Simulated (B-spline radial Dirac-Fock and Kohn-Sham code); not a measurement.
Actinium in charge state +5 (Ac⁵⁺) ([Xe] 4f14 5d10 6s2 6p4). Method: independent-particle rates on relativistic LDA orbitals of the hole state (multipoles to L = 3), energies from Dirac–Fock ΔSCF (computed with a B-spline radial code).

A figure with this caption is to be made: «X-ray emission lines that fill an M5 (3d5/2) hole, broadened by a Lorentzian of 5.1 eV full width, on a logarithmic intensity axis. Multiplet splitting by the open shell is left out.» What will it show?

The strongest line is M5-N7 (Mα1) at 2.9135 keV with 91.7 % of the photons, then M5-N6 (Mα2) at 2.9049 keV (4.7 %), M5-N3 (Mζ1) at 2.2916 keV (2.8 %), M5-O3 at 3.0468 keV (0.63 %), M5-P3 at 3.2138 keV (0.087 %). The hole has a width of 3.38 eV and a fluorescence yield of 0.0393.

The result:

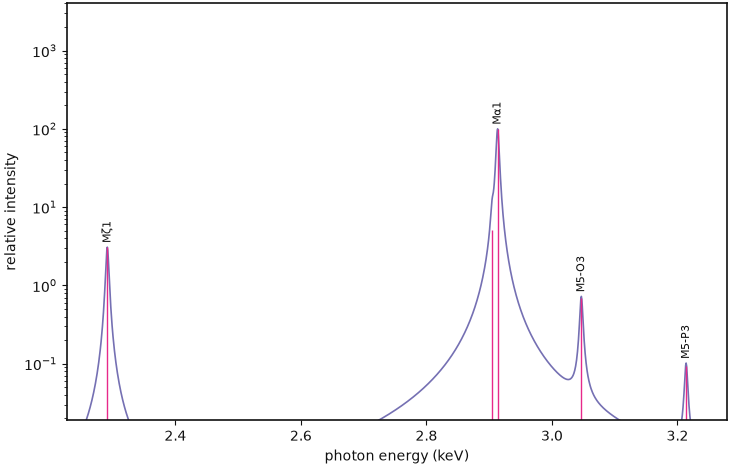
